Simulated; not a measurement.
# Si2Ni: relaxing cell and atoms, part 4 of 4

Aim: for Si2Ni, 4 runs in a chain (relaxing cell and atoms).

DFT LDA, scalar-relativistic, plane waves, PAW. The steps go on from the part before.

**5. Relaxing cell and atoms**

It takes the final geometry of step 2: the cell is strained.

Input file input.yaml:

```yaml
crystal:
  lattice:
    - [5.4295833917, 0.0, 0.0]
    - [0.0, 5.4295833917, 0.0]
    - [0.0, 0.0, 5.2851511242]
  atoms:
    - { symbol: Ni, position: [0.0, 0.0, 0.0] }
    - { symbol: Ni, position: [0.0, 0.5, 0.5] }
    - { symbol: Ni, position: [0.5, 0.0, 0.5] }
    - { symbol: Ni, position: [0.5, 0.5, 0.0] }
    - { symbol: Si, position: [0.25, 0.25, 0.25] }
    - { symbol: Si, position: [0.75, 0.75, 0.75] }
    - { symbol: Si, position: [0.25, 0.75, 0.75] }
    - { symbol: Si, position: [0.75, 0.25, 0.25] }
    - { symbol: Si, position: [0.75, 0.25, 0.75] }
    - { symbol: Si, position: [0.25, 0.75, 0.25] }
    - { symbol: Si, position: [0.75, 0.75, 0.25] }
    - { symbol: Si, position: [0.25, 0.25, 0.75] }
scf:
  occupations: { method: methfessel_paxton, width: 0.1 }
output:
  forces: true
  stress: true
  eigenvalues: true
  write_density: true
  write_potential: true
  elf: true
  volumetric_format: npy
kpoints:
  mp_grid: { grid: [10, 10, 10] }
hamiltonian:
  xc: lda
relax:
  f_tol: 0.005
  adjacent_minimum: "off"
  cell: { stress_tol: 0.03, fix: [a, b, angles] }
```

Started as:

```
$ dft run input.yaml --threads 4 --pin off --max-ram 10240MiB --backend cpu --events-out ev --progress --plain --runs-dir out
```

Standard output:

```text
Warning: RAYON_NUM_THREADS=4 ignored (pool sized by the plan → 4); use --threads N
[... 7 set-up lines as earlier in the session ...]
Crystal: 12 atoms, lattice volume = 155.808 Å³
Basis set: ecut = 420 eV, 3037 PW (Γ)
Bands: 64, of which v1, the nominal top of the filled ones, is band 52 counted from 1 (51 counted from 0)
[... 2 set-up lines as earlier in the session ...]
k-points: 126 of 1000
[... 10 set-up lines as earlier in the session ...]
SCF iter   1: F=—  HF=-27968.319846 eV  |F-HF|=—  |Δ(HF+E_count)|=         —  Δρ=1.59e-2  dr2=1.94e-1  ethr=1.77e-3  ⟨swp⟩=8.2  Hψ=34408  notcnv=0  defer=7
preconditioner: auto → Kerker (q_TF=auto, 2.551 Å⁻¹)  [metal: Δε(μ)=0.010 eV  Ē_g=7.476 eV  σ=0.100 eV  W_gap=0.09  n_scr=32 (ndim 8)  ℏωp=25.2 eV  f_vac=0.000  D(μ)=3.17/eV (n_scr^D=18)]
SCF iter   2: F=—  HF=-27968.288726 eV  |F-HF|=—  |Δ(HF+E_count)|=   3.11e-2  S|Δr|=    0.00e0  Δρ=4.49e-3  dr2=1.77e-2  ethr=1.87e-4  ⟨swp⟩=2.0  Hψ=12065  notcnv=0  defer=577
SCF iter   3: F=—  HF=-27968.284935 eV  |F-HF|=—  |Δ(HF+E_count)|=   3.79e-3  S|Δr|=    0.00e0  Δρ=1.36e-3  dr2=2.93e-3  ethr=1.70e-5  ⟨swp⟩=1.3  Hψ=9038  notcnv=0  defer=577
SCF iter   4: F=—  HF=-27968.283733 eV  |F-HF|=—  |Δ(HF+E_count)|=   1.20e-3  S|Δr|=    0.00e0  Δρ=3.55e-4  dr2=3.40e-4  ethr=2.81e-6  ⟨swp⟩=2.4  Hψ=11991  notcnv=0  defer=577
SCF iter   5: F=—  HF=-27968.283625 eV  |F-HF|=—  |Δ(HF+E_count)|=   1.09e-4  S|Δr|=    0.00e0  Δρ=9.27e-5  dr2=1.48e-5  ethr=3.27e-7  ⟨swp⟩=2.2  Hψ=11286  notcnv=0  defer=577
SCF iter   6: F=—  HF=-27968.283614 eV  |F-HF|=—  |Δ(HF+E_count)|=   1.02e-5  S|Δr|=    0.00e0  Δρ=6.41e-5  dr2=4.63e-6  ethr=1.43e-8  ⟨swp⟩=2.0  Hψ=12650  notcnv=0  defer=577
SCF iter   7: F=—  HF=-27968.283614 eV  |F-HF|=—  |Δ(HF+E_count)|=   1.75e-7  S|Δr|=    0.00e0  Δρ=1.05e-5  dr2=1.78e-7  ethr=4.45e-9  ⟨swp⟩=2.2  Hψ=9445  notcnv=0  defer=577
SCF iter   8: F=-27968.283614 eV  HF=-27968.283614 eV  |F-HF|=1.39e-8  |Δ(HF+E_count)|=   2.15e-8  S|Δr|=    0.00e0  Δρ=4.74e-6  dr2=2.65e-8  ethr=9.62e-11  ⟨swp⟩=13.7  Hψ=56457  notcnv=0
SCF 1 converged in 8 iterations: F = -27968.283614 eV  dr2 = 2.65e-8
relax step   1: F+E_penalty+E_count = -27968.28361419 eV  Δ(F+E_penalty+E_count) = +0.000e0 eV  max|allowed force component| = 1.070e-17 eV/Å  Δτ_max = 0.0000 Å  P = -2.795 GPa  Ω = 155.808 Å³  fix = [a, b, alpha, beta, gamma]  reactions: a -3.162, b -3.162 GPa  (8 SCF iters, dr2 threshold 1.00e-7 eV, accepted)
Crystal: 12 atoms, lattice volume = 155.115 Å³
[... 2 set-up lines as earlier in the session ...]
iter 1 solved again at ethr=5.19e-7 eV; its pass at ethr=3.10e-3 eV (dr2=5.40e-4 eV) is discarded
SCF iter   1: F=—  HF=-27968.290922 eV  |F-HF|=—  |Δ(HF+E_count)|=         —  Δρ=6.35e-4  dr2=4.07e-4  ethr=5.19e-7  ⟨swp⟩=2.8  Hψ=37568  notcnv=0
preconditioner: auto → Kerker (q_TF=auto, 2.552 Å⁻¹)  [metal: Δε(μ)=0.010 eV  Ē_g=7.522 eV  σ=0.100 eV  W_gap=0.09  n_scr=32 (ndim 8)  ℏωp=25.3 eV  f_vac=0.000  D(μ)=2.57/eV (n_scr^D=18)]
SCF iter   2: F=—  HF=-27968.290848 eV  |F-HF|=—  |Δ(HF+E_count)|=   7.48e-5  S|Δr|=    0.00e0  Δρ=2.67e-4  dr2=1.03e-4  ethr=3.91e-7  ⟨swp⟩=1.1  Hψ=8079  notcnv=0
SCF iter   3: F=—  HF=-27968.290820 eV  |F-HF|=—  |Δ(HF+E_count)|=   2.79e-5  S|Δr|=    0.00e0  Δρ=1.19e-4  dr2=2.19e-5  ethr=9.86e-8  ⟨swp⟩=1.5  Hψ=10561  notcnv=0
SCF iter   4: F=—  HF=-27968.290814 eV  |F-HF|=—  |Δ(HF+E_count)|=   5.23e-6  S|Δr|=    0.00e0  Δρ=6.43e-5  dr2=5.88e-6  ethr=2.10e-8  ⟨swp⟩=2.4  Hψ=13705  notcnv=0
SCF iter   5: F=-27968.290814 eV  HF=-27968.290814 eV  |F-HF|=3.19e-8  |Δ(HF+E_count)|=   6.09e-7  S|Δr|=    0.00e0  Δρ=8.73e-6  dr2=1.65e-7  ethr=1.15e-9  ⟨swp⟩=7.8  Hψ=56891  notcnv=0
SCF 2 converged in 5 iterations: F = -27968.290814 eV  dr2 = 1.65e-7
relax step   2: F+E_penalty+E_count = -27968.29081383 eV  Δ(F+E_penalty+E_count) = -7.200e-3 eV  max|allowed force component| = 4.077e-17 eV/Å  Δτ_max = 0.0000 Å  P = -2.078 GPa  Ω = 155.115 Å³  energy of the carried Pulay correction = +3.584e-4 eV  fix = [a, b, alpha, beta, gamma]  reactions: a -2.570, b -2.570 GPa  (5 SCF iters, dr2 threshold 1.20e-6 eV, accepted)
Crystal: 12 atoms, lattice volume = 154.333 Å³
iter 1 solved again at ethr=8.16e-7 eV; its pass at ethr=3.10e-3 eV (dr2=8.49e-4 eV) is discarded
SCF iter   1: F=—  HF=-27968.293905 eV  |F-HF|=—  |Δ(HF+E_count)|=         —  Δρ=7.78e-4  dr2=6.03e-4  ethr=8.16e-7  ⟨swp⟩=2.2  Hψ=35467  notcnv=0
preconditioner: auto → Kerker (q_TF=auto, 2.555 Å⁻¹)  [metal: Δε(μ)=0.006 eV  Ē_g=7.554 eV  σ=0.100 eV  W_gap=0.05  n_scr=32 (ndim 8)  ℏωp=25.4 eV  f_vac=0.000  D(μ)=2.46/eV (n_scr^D=18)]
SCF iter   2: F=—  HF=-27968.293800 eV  |F-HF|=—  |Δ(HF+E_count)|=   1.05e-4  S|Δr|=    0.00e0  Δρ=3.10e-4  dr2=1.34e-4  ethr=5.80e-7  ⟨swp⟩=1.1  Hψ=8134  notcnv=0
SCF iter   3: F=—  HF=-27968.293763 eV  |F-HF|=—  |Δ(HF+E_count)|=   3.71e-5  S|Δr|=    0.00e0  Δρ=1.45e-4  dr2=3.10e-5  ethr=1.29e-7  ⟨swp⟩=2.0  Hψ=12454  notcnv=0
SCF iter   4: F=—  HF=-27968.293755 eV  |F-HF|=—  |Δ(HF+E_count)|=   7.30e-6  S|Δr|=    0.00e0  Δρ=7.68e-5  dr2=8.51e-6  ethr=2.99e-8  ⟨swp⟩=2.5  Hψ=14139  notcnv=0
SCF iter   5: F=-27968.293754 eV  HF=-27968.293755 eV  |F-HF|=8.22e-8  |Δ(HF+E_count)|=   9.11e-7  S|Δr|=    0.00e0  Δρ=9.29e-6  dr2=2.14e-7  ethr=1.15e-9  ⟨swp⟩=8.0  Hψ=58437  notcnv=0
SCF 3 converged in 5 iterations: F = -27968.293754 eV  dr2 = 2.14e-7
relax step   3: F+E_penalty+E_count = -27968.29375448 eV  Δ(F+E_penalty+E_count) = -2.941e-3 eV  max|allowed force component| = 4.265e-17 eV/Å  Δτ_max = 0.0000 Å  P = -1.247 GPa  Ω = 154.333 Å³  energy of the carried Pulay correction = +7.649e-4 eV  fix = [a, b, alpha, beta, gamma]  reactions: a -1.902, b -1.902 GPa  (5 SCF iters, dr2 threshold 1.20e-6 eV, accepted)
Crystal: 12 atoms, lattice volume = 154.375 Å³
iter 1 solved again at ethr=2.47e-9 eV; its pass at ethr=3.10e-3 eV (dr2=2.57e-6 eV) is discarded
SCF iter   1: F=—  HF=-27968.293742 eV  |F-HF|=—  |Δ(HF+E_count)|=         —  Δρ=4.35e-5  dr2=1.79e-6  ethr=2.47e-9  ⟨swp⟩=2.3  Hψ=34319  notcnv=0
preconditioner: auto → Kerker (q_TF=auto, 2.554 Å⁻¹)  [metal: Δε(μ)=0.007 eV  Ē_g=7.552 eV  σ=0.100 eV  W_gap=0.06  n_scr=32 (ndim 8)  ℏωp=25.4 eV  f_vac=0.000  D(μ)=2.43/eV (n_scr^D=18)]
SCF iter   2: F=—  HF=-27968.293741 eV  |F-HF|=—  |Δ(HF+E_count)|=   3.19e-7  S|Δr|=    0.00e0  Δρ=1.65e-5  dr2=3.10e-7  ethr=1.72e-9  ⟨swp⟩=2.3  Hψ=10268  notcnv=0
SCF iter   3: F=—  HF=-27968.293741 eV  |F-HF|=—  |Δ(HF+E_count)|=   6.35e-8  S|Δr|=    0.00e0  Δρ=7.83e-6  dr2=7.72e-8  ethr=2.98e-10  ⟨swp⟩=1.0  Hψ=8064  notcnv=0
SCF iter   4: F=-27968.293741 eV  HF=-27968.293741 eV  |F-HF|=7.41e-9  |Δ(HF+E_count)|=   1.77e-8  S|Δr|=    0.00e0  Δρ=2.35e-6  dr2=6.35e-9  ethr=9.72e-12  ⟨swp⟩=6.1  Hψ=51771  notcnv=0
SCF 4 converged in 4 iterations: F = -27968.293741 eV  dr2 = 6.35e-9
relax step   4: F+E_penalty+E_count = -27968.29374133 eV  Δ(F+E_penalty+E_count) = +1.315e-5 eV  max|allowed force component| = 2.284e-17 eV/Å  Δτ_max = 0.0000 Å  P = -1.292 GPa  Ω = 154.375 Å³  energy of the carried Pulay correction = +7.433e-4 eV  fix = [a, b, alpha, beta, gamma]  reactions: a -1.938, b -1.938 GPa  (4 SCF iters, dr2 threshold 1.01e-8 eV, accepted)
[... 1 set-up line as earlier in the session ...]
iter 1 solved again at ethr=3.53e-6 eV; its pass at ethr=3.10e-3 eV (dr2=3.67e-3 eV) is discarded
SCF iter   1: F=—  HF=-27968.293040 eV  |F-HF|=—  |Δ(HF+E_count)|=         —  Δρ=1.86e-5  dr2=9.05e-8  ethr=3.53e-6  ⟨swp⟩=2.7  Hψ=50828  notcnv=0
eigensolver tolerance schedule: the retry pair's looser diagonalisation over-reported the residual by 40554.45 of it (diagonalisation noise at an unbounded share of the residual, at the tolerance the schedule requests for it); recorded, not acted on — ethr = c·dr2/N_el stays at c = 1.0e-1
preconditioner: auto → Kerker (q_TF=auto, 2.554 Å⁻¹)  [metal: Δε(μ)=0.007 eV  Ē_g=7.552 eV  σ=0.100 eV  W_gap=0.06  n_scr=32 (ndim 8)  ℏωp=25.4 eV  f_vac=0.000  D(μ)=2.44/eV (n_scr^D=18)]
SCF iter   2: F=—  HF=-27968.293034 eV  |F-HF|=—  |Δ(HF+E_count)|=   5.99e-6  S|Δr|=    0.00e0  Δρ=1.77e-5  dr2=1.87e-7  ethr=8.71e-11  ⟨swp⟩=3.5  Hψ=21320  notcnv=0
SCF iter   3: F=—  HF=-27968.293034 eV  |F-HF|=—  |Δ(HF+E_count)|=  6.44e-10  S|Δr|=    0.00e0  Δρ=3.10e-6  dr2=6.19e-9  ethr=8.71e-11  ⟨swp⟩=2.0  Hψ=10047  notcnv=0
SCF iter   4: F=—  HF=-27968.293034 eV  |F-HF|=—  |Δ(HF+E_count)|=   5.98e-9  S|Δr|=    0.00e0  Δρ=4.10e-7  dr2=6.06e-11  ethr=5.95e-12  ⟨swp⟩=2.0  Hψ=14119  notcnv=0
SCF iter   5: F=-27968.293034 eV  HF=-27968.293034 eV  |F-HF|=1.46e-11  |Δ(HF+E_count)|=  6.08e-10  S|Δr|=    0.00e0  Δρ=1.69e-7  dr2=3.50e-11  ethr=1.00e-12  ⟨swp⟩=8.5  Hψ=42964  notcnv=0
SCF 5 converged in 5 iterations: F = -27968.293034 eV  dr2 = 3.50e-11
relax step   5: F+E_penalty+E_count = -27968.29303429 eV  Δ(F+E_penalty+E_count) = +7.070e-4 eV  max|allowed force component| = 2.465e-17 eV/Å  Δτ_max = 0.0000 Å  P = -1.296 GPa  Ω = 154.375 Å³  fix = [a, b, alpha, beta, gamma]  reactions: a -1.939, b -1.939 GPa  stress off target by 9.95e-3 GPa on what of the cell is left free  SCF on the basis re-selected at this cell (its energy is not comparable with the rows above)  (5 SCF iters)
basis re-selected at this cell: Δ(F+E_penalty+E_count) = +7.070e-4 eV, ΔP = -0.005 GPa vs the last step (what re-selecting the basis moved, of the pressure what is left beyond the Pulay correction that the steps carried, after the strain that the cell walked since its last selection, with what the two solves' SCF thresholds leave and, on support functions, any second-order correction that the steps lacked; it is no measure of the basis error at this ecutwfc). This SCF's stress stands 9.95e-3 GPa from its target on what of the cell is left free (relax.cell.stress_tol is 3.00e-2 GPa) and its largest allowed force component is 2.46e-17 eV/Å (relax.f_tol is 5.00e-3 eV/Å): within both
SCF converged after 5 iterations
Stability not checked: this state was not tested for a lower state beside it, because cold or Methfessel-Paxton smearing, or corrected tetrahedra, fill the levels in a way that the test cannot read (fill_not_monotonic; see scf.lower_state_search)
Free energy (F): -27968.293034 eV
Harris-Foulkes:  -27968.293034 eV  (|F-HF|=1.46e-11)
Internal energy: -27968.294959 eV  (E = F + TS)
E sigma→0 (E₀):  -27968.293515 eV
Entropy (-TS):   0.001925 eV (0.160 meV/atom)
Fermi energy:    13.413939 eV
--- Per-component energies (eV) ---
  E_band       = -1358.896219
  E_kinetic    = 1493.727222
  E_local      = -19529.269182  (includes V_loc(G=0)·N_el)
  E_nonlocal   = 2740.984945
  E_hartree    = 8439.157174
  E_xc         = -797.448504
  E_vxc        = -842.492564  (∫ρ·V_xc dr)
  E_paw        = -10126.928514  (= ΣΔE_a)
  E_vpaw       = -2100.163718  (= ΣTr[D̂ρ^β])
  E_aug_tail   = 0.001745  (compensation charges beyond the density's cutoff)
  E_ewald      = -10190.930973
  E_core_change = 2.411128  (= ΣΔE_core)
  E_smearing   = 0.001925  (= −TS)
  E_closure    = -0.000000  (closes the sum)
  Σ components = -27968.293034   (vs F -27968.293034, Δ=0.00e0)
--- Forces (eV/Å), atoms counted from 1 ---
  atom   1  Ni     0.00000000    -0.00000000     0.00000000
  atom   2  Ni     0.00000000    -0.00000000     0.00000000
  atom   3  Ni     0.00000000    -0.00000000     0.00000000
  atom   4  Ni    -0.00000000     0.00000000     0.00000000
  atom   5  Si     0.00000000     0.00000000    -0.00000000
  atom   6  Si    -0.00000000    -0.00000000     0.00000000
  atom   7  Si     0.00000000     0.00000000    -0.00000000
  atom   8  Si    -0.00000000    -0.00000000     0.00000000
  atom   9  Si     0.00000000     0.00000000    -0.00000000
  atom  10  Si    -0.00000000    -0.00000000     0.00000000
  atom  11  Si     0.00000000     0.00000000    -0.00000000
  atom  12  Si    -0.00000000    -0.00000000     0.00000000
  max |Σ_I F_I| component: 1.39e-17 eV/Å
--- Stress (GPa, compression-positive) ---
       -1.939196       0.000000      -0.000000
        0.000000      -1.939196      -0.000000
       -0.000000      -0.000000      -0.009948
  P = ⅓ Tr σ = -1.2961 GPa (-12.961 kbar)
--- Band table (eV; the first three rows and the last of 126) ---
  k-point 0: bands = ["-90.4918", "-90.4918", "-90.4918", "-90.4918", "-51.3298", "-51.3291", "-51.3291", "-51.3286", "-51.3235", "-51.3235", "-51.3228", "-51.3228", "-51.3227", "-51.3227", "-51.3224", "-51.3224", "-0.6333", "3.2826", "3.2826", "3.8201", "5.1833", "5.1833", "5.2214", "5.7008", "6.1120", "6.1120", "7.9587", "8.0825", "8.0825", "8.6664", "8.6664", "8.6886", "8.6886", "9.0870", "9.0870", "9.5781", "9.5781", "9.6728", "9.6728", "9.7105", "9.7105", "9.7198", "9.7952", "9.7952", "9.8220", "9.9149", "10.1854", "10.2089", "10.2089", "12.8541", "13.1017", "13.1017", "13.2092", "14.6178", "14.8367", "14.8367", "14.8680", "15.3362", "15.3362", "15.5173", "15.5173", "15.9050", "17.7597", "17.7597"]
  k-point 1: bands = ["-90.4918", "-90.4918", "-90.4918", "-90.4918", "-51.3298", "-51.3291", "-51.3291", "-51.3287", "-51.3234", "-51.3234", "-51.3228", "-51.3228", "-51.3227", "-51.3227", "-51.3224", "-51.3224", "-0.5803", "3.3249", "3.3249", "3.3656", "5.2332", "5.2332", "5.7332", "5.7406", "5.9640", "5.9640", "7.8755", "8.0848", "8.0848", "8.6108", "8.6108", "8.7356", "8.7356", "8.7994", "8.7994", "9.5783", "9.5783", "9.7092", "9.7092", "9.7308", "9.7841", "9.7841", "9.7946", "9.9577", "9.9577", "9.9714", "10.1736", "10.3108", "10.3108", "12.8546", "13.1575", "13.2141", "13.2141", "14.4918", "14.4918", "14.6381", "15.0171", "15.0171", "15.0872", "15.7122", "16.4201", "16.4201", "17.8404", "17.8404"]
  k-point 2: bands = ["-90.4918", "-90.4918", "-90.4918", "-90.4918", "-51.3297", "-51.3291", "-51.3291", "-51.3287", "-51.3234", "-51.3234", "-51.3228", "-51.3228", "-51.3227", "-51.3227", "-51.3224", "-51.3224", "-0.4215", "2.6188", "3.4509", "3.4509", "5.3819", "5.3819", "5.6031", "5.6031", "5.8589", "6.6362", "7.6486", "8.0932", "8.0932", "8.1358", "8.1358", "8.4924", "8.4924", "9.0437", "9.0437", "9.5790", "9.5790", "9.7038", "9.7038", "9.7096", "9.7628", "10.0392", "10.0392", "10.0689", "10.0689", "10.1394", "10.1526", "10.5798", "10.5798", "12.8566", "13.0601", "13.5566", "13.5566", "13.6357", "13.6357", "14.7024", "15.1376", "15.5452", "15.5452", "15.6636", "17.1161", "17.3768", "17.3768", "18.1558"]
  k-point 125: bands = ["-90.4918", "-90.4918", "-90.4918", "-90.4918", "-51.3292", "-51.3292", "-51.3292", "-51.3292", "-51.3231", "-51.3231", "-51.3231", "-51.3231", "-51.3226", "-51.3226", "-51.3226", "-51.3226", "2.6443", "2.6443", "2.6443", "2.6443", "3.2623", "3.2623", "3.2623", "3.2623", "8.4275", "8.4275", "8.4275", "8.4275", "8.4996", "8.4996", "8.4996", "8.4996", "9.5395", "9.5395", "9.5395", "9.5395", "9.9514", "9.9514", "9.9514", "9.9514", "9.9699", "9.9699", "9.9699", "9.9699", "11.7934", "11.7934", "11.7934", "11.7934", "12.0440", "12.0440", "12.0440", "12.0440", "15.2106", "15.2106", "15.2106", "15.2106", "15.2144", "15.2144", "15.2144", "15.2144", "15.2243", "15.2243", "15.2243", "15.2243"]
--- Relaxed structure (4 steps of the walk, 4 accepted, 1 SCFs on fresh bases) ---
  F+E_penalty+E_count = -27968.29303429 eV   max|allowed force component| = 2.465e-17 eV/Å   (the final SCF, on the basis selected at the relaxed cell)
  cell:  # Å, volume = 154.3747 Å³
    - [5.4295833917, 6.456937166880125e-129, 1.4762115818856862e-128]
    - [6.456937166880125e-129, 5.4295833917, 1.799653841777593e-128]
    - [1.4369428994288626e-128, 1.7517812765490408e-128, 5.236523626078003]
  atoms:
    - { symbol: Ni, position: [-3.816139397024115e-36, 8.169194019348144e-37, -4.083159897743198e-36] }
    - { symbol: Ni, position: [-1.2060386082274396e-35, 0.5, 0.5] }
    - { symbol: Ni, position: [0.5, 3.310977222682799e-36, 0.5] }
    - { symbol: Ni, position: [0.5, 0.5, -4.4078850970553226e-36] }
    - { symbol: Si, position: [0.25, 0.25, 0.25] }
    - { symbol: Si, position: [0.75, 0.75, 0.7499999999999999] }
    - { symbol: Si, position: [0.25, 0.75, 0.7499999999999999] }
    - { symbol: Si, position: [0.75, 0.25, 0.25] }
    - { symbol: Si, position: [0.75, 0.25, 0.7499999999999999] }
    - { symbol: Si, position: [0.25, 0.75, 0.25] }
    - { symbol: Si, position: [0.75, 0.75, 0.25] }
    - { symbol: Si, position: [0.25, 0.25, 0.7499999999999999] }
```

Run time: 2.7 min. Hardware: 4 threads of Intel Xeon Platinum 8259CL at 2.50GHz (Skylake/Cascade Lake), shared host; peak memory 1.2 GiB.

Relaxation path:

```csv
step,energy from step 1 (eV/cell),largest force component (eV/Å),pressure (GPa),volume (Å³)
1,0.0000,0.0000,-2.79,155.81
2,-0.0072,0.0000,-2.08,155.12
3,-0.0101,0.0000,-1.25,154.33
4,-0.0101,0.0000,-1.29,154.37
5,-0.0094,0.0000,-1.30,154.37
```

Step 1 is the start. Step 5 repeats the geometry before it on a plane-wave basis chosen anew for that cell, so its energy need not be comparable with the rows above.

|  | before | after | change |
| --- | --- | --- | --- |
| a (Å) | 5.430 | 5.430 | 0.0 % |
| b (Å) | 5.430 | 5.430 | 0.0 % |
| c (Å) | 5.285 | 5.237 | -0.9 % |
| volume (Å³/atom) | 12.98 | 12.86 | -0.9 % |
| shortest distance (Å) | 2.330 | 2.324 | -0.3 % |
| space group (0.01 Å) | I4/mmm | I4/mmm | same |

The run keeps the 64 symmetry operations of the start, so it could not have lowered the symmetry.

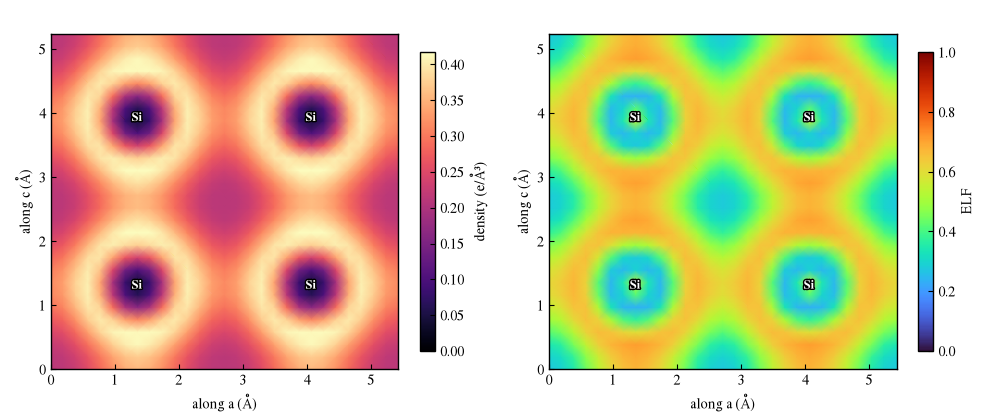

Density (left) and ELF (right) in a lattice plane of the grid's cell (edges 5.43 and 5.24 Å, at 0.250 of the third edge), which holds Si. Only atoms in the plane are labelled. Both are smooth fields of the valence electrons: close to the nuclei they are not physical.

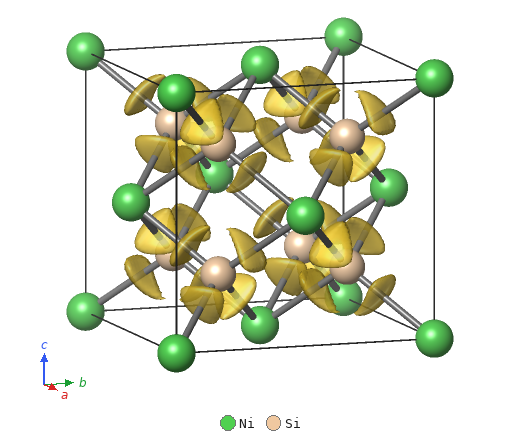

Surface of ELF = 0.71, drawn in one cell.

The highest ELF values outside the cores: 0.77 on the Si–Ni line, 0.9 Å from Si.

**6. The runs side by side**

The summary covers parts 1 to 4.

| step | volume (Å³/atom) | pressure (GPa) | energy above the lowest (meV/atom) | gap on the mesh (eV) | time |
| --- | --- | --- | --- | --- | --- |
| 2 | 12.76 | 0.0 | 0.0 | 0.00 | 79 s |
| 3 | 12.78 | -0.4 | 0.2 | 0.00 | 2 min |
| 4 | 12.82 | -0.7 | 0.8 | 0.00 | 2.4 min |
| 5 | 12.86 | -1.3 | 1.9 | 0.00 | 2.7 min |

| quantity | value |
| --- | --- |
| relaxed cell, step 2 | a = 5.349 Å, b = 5.349 Å, c = 5.349 Å, α = 90.00°, β = 90.00°, γ = 90.00° |

In words: Spin polarisation is off in the runs that give these values; a magnetic solution could lie lower.
